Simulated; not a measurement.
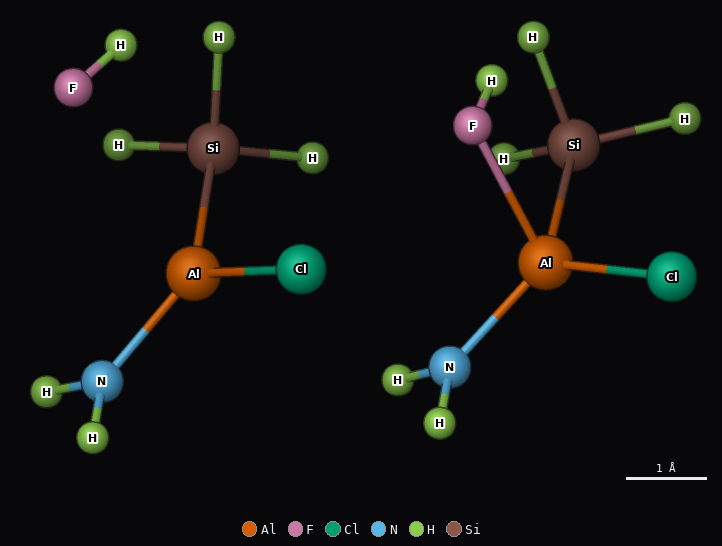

Two geometries of AlSiNH6ClF, drawn at one scale. One is the start of a relaxation, the other its converged end. Style: ball-and-stick. Shown from a free direction.

All numbers below come from RKS PBE/def2-SVP. Set-up: no spin polarisation; force threshold 0.03 eV/Å; at most 50 steps.

Which one is relaxed?

Answer. The right one is the relaxed one. The run was meant to prepare an end point of a later path (reaction) calculation, from a guessed geometry; whether the relaxed structure still is that end point isn't judged here. After 12 accepted moves (14 points after the start) the energy has fallen by 0.252 eV. The largest force component goes from 0.85 to 0.016 eV/Å. The line search rejected the trial steps at points 4, 12 of the run, counted from 0. The F atom moves most after the best rigid fit: 0.69 Å. Largest moves by element: F 0.69 Å, H 0.60 Å, N 0.28 Å, Al 0.21 Å, Cl 0.18 Å, Si 0.10 Å. Among the contacts that change: Al–F 2.882 → 2.089 Å, Al–Si 2.351 → 2.469 Å, F–H 0.935 → 0.980 Å, H–Si 1.526 → 1.555 Å. New bonds form, among them: Al–F (2.88 → 2.09 Å). Bond angles that change, for instance: Al–Si–H 108.7° → 100.5°, Al–Si–H 113.0° → 119.0°, Al–Si–H 116.3° → 119.9°. Among other motions, groups turn about Al–Si by about 30°. Cost: 20 s on 4 threads of AMD EPYC 7R43 64-Core Processor (Zen 3) (shared host), peak memory 0.2 GiB.
